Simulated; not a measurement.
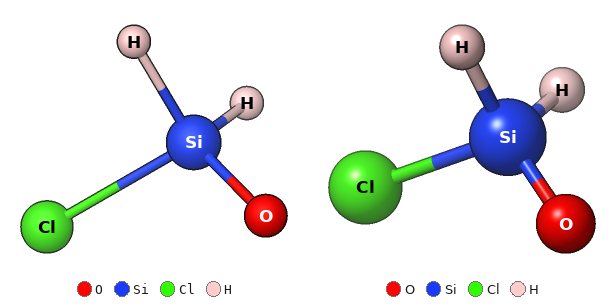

(Drawn from a calculation with the program.)

Both panels show the same species.

State: charge −1, singlet.

Give the formula.

ClH2OSi(-), 5 atoms: 1 chlorine, 2 hydrogen, 1 oxygen and 1 silicon.

Count the bonded pairs by element.

2 Si–H, 1 O–Si, 1 Cl–Si. Sticks follow a distance rule.

Give the symmetry (Schoenflies symbol).

Cs.

How many atoms are distinct by symmetry?

4: 1 O, 1 Si, 1 Cl, 2 H.

The run behind this (5 atoms in its input) took 14 s of wall time on 2 threads of Arm Neoverse V1. The host was shared, so the time is rough. The program was a development build.
